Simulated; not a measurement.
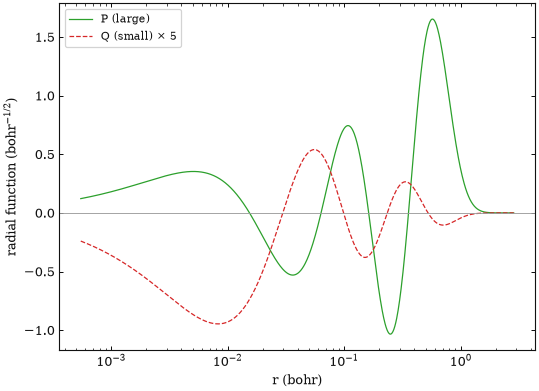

U³²⁺ (Z = 92, 60 electrons) in the configuration [Xe] 4f4 6s2 (4f5/2: 4). All numbers are computed, not measured: Dirac Kohn-Sham, PBE, spin-unpolarised, spherical densities, point nucleus (the in-house radial solver).

The plot shows the large and small radial components of the 5s1/2 spinor.

> Describe it and give its main numbers.

The spinor has κ = −1: the large component has l = 0 and 4 radial nodes (r = 0.0154, 0.0633, 0.162 and 0.357 bohr), the small one has l = 1. The small component carries 0.18 % of the norm; ⟨r⟩ = 0.574 bohr and the eigenvalue is −1220 eV.

Run time: the run behind this took 0.18 s of wall time on one thread (processor not recorded).
